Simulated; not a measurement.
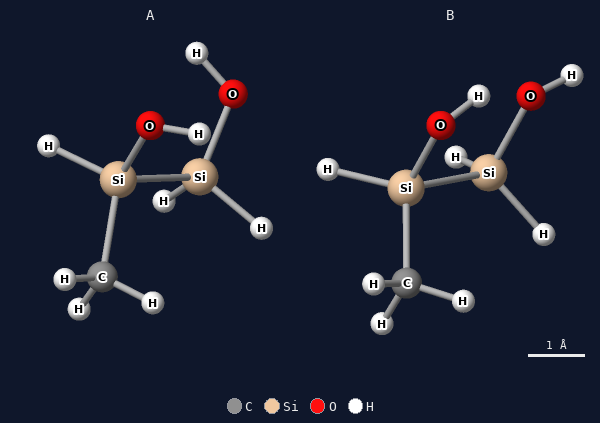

Two geometries of CH₈O₂Si₂ (coarse preliminary run), drawn at one scale. One is the start of a relaxation, the other its converged end. A ball-and-stick model, seen from a free direction.

Method: RKS PBE-D4/def2-SVP. (force threshold 0.03 eV/Å; at most 200 steps)

Question: Which of the two is the end point?

Answer: Structure B is the relaxed one. The start comes from a force field. The largest move after the best rigid fit is that of an H atom, 1.45 Å. Largest moves by element: H 1.45 Å, O 0.80 Å, Si 0.27 Å, C 0.22 Å. Some distances before and after: O–Si 1.634 → 1.711 Å, C–H 1.059 → 1.110 Å, H–O 0.939 → 0.983 Å, Si–Si 2.330 → 2.366 Å. Bond angles that change, for instance: Si–Si–O 111.1° → 95.6°, O–Si–Si 110.2° → 99.7°, Si–Si–H 108.6° → 115.3°. Among other motions, groups turn about O–Si by about 135°, O–Si by about 60°, Si–Si by about 35°. The energy falls by 0.342 eV in 37 accepted moves (47 points after the start). The largest force component goes from 1.8 to 0.004 eV/Å. The line search rejected the trial steps at points 9, 19, 22, 23, 28, 31, 37, 40 and more of the run, counted from 0. The forces were under the threshold at step 6 (counted from 0), but the run went on from there.

Timing: a run of the calculation behind this (13 atoms in its input) needed 56 s (wall time) on 4 threads of Arm Neoverse V2. Command: `dft run in.yaml --threads 4 --pin off --events-out ev --progress --plain --max-ram 10444MiB`. The host was shared with other jobs. The program was a development build.
